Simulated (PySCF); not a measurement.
The calculation's input:

```
{"job": {"kind": "nmr", "xc": "PBE0", "basis": "pcSseg-1"}, "charge": 0, "multiplicity": 1}
C     -1.580391    -0.091723     0.123128
B     -0.206840     0.625832    -0.185394
F     -0.287314     1.878498    -0.618065
Si     1.582666    -0.206925    -0.009341
H     -2.383347     0.606257     0.353033
H     -1.513107    -0.821220     0.926760
H     -1.893287    -0.644717    -0.764720
H      2.283026     0.235268     1.205465
H      1.524315    -1.672795     0.075604
H      2.483162     0.096177    -1.128996
```

Command:

```sh
OMP_NUM_THREADS=1 python probes_run.py task.json out
```

Geometry: GFN2-xTB.

These are results of PBE0/pcSseg-1, SCF density, gas phase, non-relativistic (PySCF 2.14.0), not measurements.

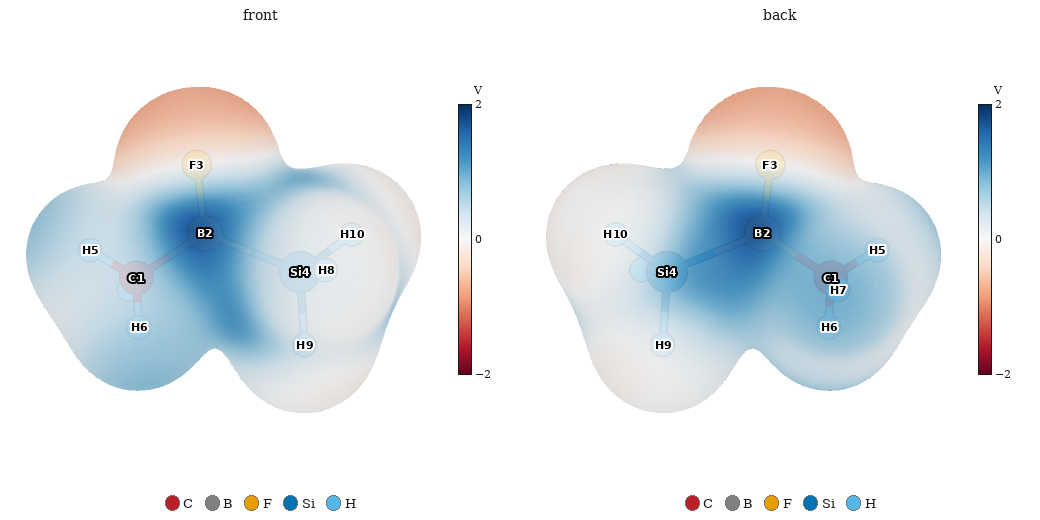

CH$_{6}$BFSi (SMILES CB(F)[SiH3]). The molecular electrostatic potential painted on the density surface at 0.002 e/bohr³, seen from the front and from behind; red is negative and blue positive.

Q: Which sites attract a positive test charge, and which a negative one?

A: A positive charge is drawn to the negative regions and a negative charge to the positive ones. The most negative region (about −0.7 V) lies over F3, the most positive (about +1.7 V) over B2.

Timing: the PBE0/pcSseg-1 NMR shielding run behind this (10 atoms in its input) needed 10 s of wall time on one thread of Arm Neoverse V1, with a peak memory of 0.47 GiB. The host was shared with other jobs.
